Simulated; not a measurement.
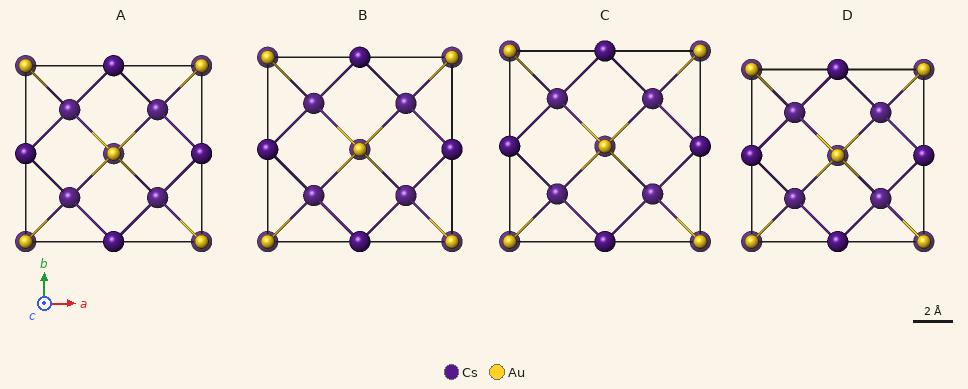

4 geometries from one relaxation of a crystal of Cs3Au (built on the BiF3 (D0_3)_225 type), in shuffled order. A ball-and-stick model of the conventional cell (4 times the calculation's cell), seen along the c axis. Lengths and directions refer to the drawn axes.

Case: anti-BiF3 (D0_3) type (Fm-3m, No. 225).

These are results of DFT PBE, scalar-relativistic, plane waves, PAW, not measurements. Settings: plane-wave cutoff 420 eV; k-point mesh 10 × 10 × 10; occupations gaussian; smearing width 0.1 eV; no spin polarisation; cell and atoms relaxed; force threshold 0.01 eV/Å; at most 80 steps.

Question: Put them in the order of the run, from the start to the converged end.

Answer: D, A, B, C. They are steps 0, 1, 2, 7, at +0.345 eV per cell of the calculation, +0.206 eV per cell of the calculation, +35.9 meV per cell of the calculation relative to the last. After 5 accepted moves (7 points after the start) the energy has fallen by 0.345 eV per cell of the calculation. All forces vanish by symmetry, so only the cell relaxes. Pressure: 2.22 GPa at the start and 0.02 GPa at the end. At 2 points the geometry stayed and the basis and grid were re-selected for the new cell (energy shift of 7.5 meV per cell of the calculation at most each time). No atom moves by more than 0.005 Å relative to the cell. The drawn cell changes as follows: a = b = c 8.910 → 9.866 Å (+10.7 %); the volume changes by +35.8 %. Some distances before and after: Cs–Cs 3.858 → 4.272 Å, Au–Cs 3.858 → 4.272 Å. The space group stays Fm-3m (No. 225).

Cost: the PBE cell relaxation behind this (4 atoms in its input) took 2 min (wall time) on one thread of Arm Neoverse V2, with a peak memory of 0.61 GiB. Command: `dft run input.yaml --threads 1 --pin off --max-ram 2560MiB --backend cpu --events-out ev --progress --plain --runs-dir out`. The host was shared, and the program was a development build.
